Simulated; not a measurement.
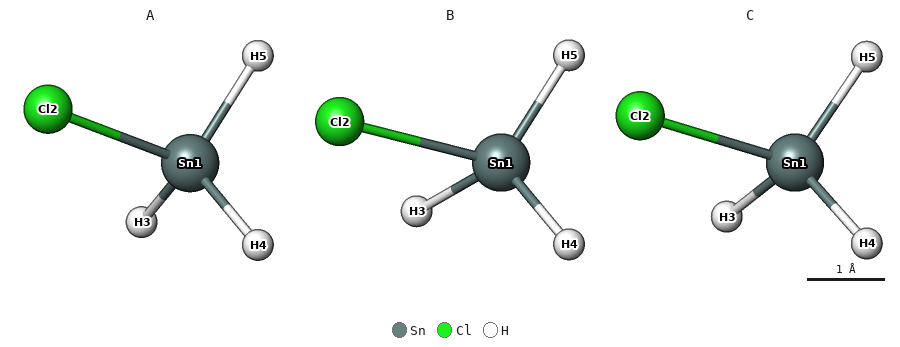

3 geometries from one relaxation of SnH$_{3}$Cl, in shuffled order. The picture is a ball-and-stick view, seen at a tilt.

The run was meant to prepare an end point of a later path (reaction) calculation, from a guessed geometry; whether the relaxed structure still is that end point isn't judged here.

Method: RKS PBE0/def2-SVP. (no spin polarisation; force threshold 0.03 eV/Å; at most 50 steps)

Q: Put them in the order of the run, from the start to the converged end.

A: B, C, A. They are steps 0, 1, 3, at +45.2 kJ/mol, +14.1 kJ/mol relative to the last. The atom that moves furthest after the best rigid fit is H3 (0.44 Å). By element the largest moves are H 0.44 Å, Cl 0.35 Å, Sn 0.14 Å. Among the contacts that change: Sn1–Cl2 2.386 → 2.360 Å, Sn1–H3 1.715 → 1.707 Å. Bond angles that change, for instance: Cl2–Sn1–H3 77.3° → 106.0°, H3–Sn1–H4 119.3° → 112.4°, Cl2–Sn1–H4 111.6° → 106.6°. Over 3 geometry steps the energy falls by 45.2 kJ/mol. The largest force component goes from 1.1 to 0.019 eV/Å. Cost: 16 s on 1 thread of Arm Neoverse N1 (shared host), peak memory 0.12 GiB.
